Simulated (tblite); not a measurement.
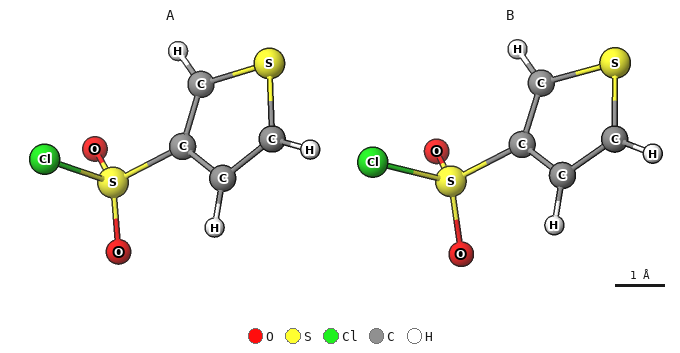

Two geometries of C₄H₃ClO₂S₂, drawn at one scale. One is the start of a relaxation, the other its converged end. The picture is a ball-and-stick view, seen at a tilt.

All numbers below come from tblite, GFN2-xTB geometry optimisation, gas phase. 

### Which geometry has the lower energy?

Structure A is the relaxed one. The energy falls by 78.7 kJ/mol in 37 geometry steps. The atom that moves furthest after the best rigid fit is the Cl atom (0.26 Å). Largest moves by element: Cl 0.26 Å, S 0.14 Å, H 0.11 Å, O 0.10 Å, C 0.07 Å. Among the contacts that change: O–S 1.525 → 1.425 Å, C–S 1.785 → 1.710 Å, C–C 1.370 → 1.409 Å, C–H 1.098 → 1.073 Å. Bond angles that change, for instance: O–S–O 107.6° → 119.9°, Cl–S–C 110.8° → 100.3°, O–S–Cl 112.1° → 106.8°.

Run time: the GFN2-xTB geometry optimisation behind this (12 atoms in its input) took 0.57 s of wall time on one thread of Intel Xeon Platinum 8259CL, with a peak memory of 0.18 GiB. The host was shared, so the time is rough.
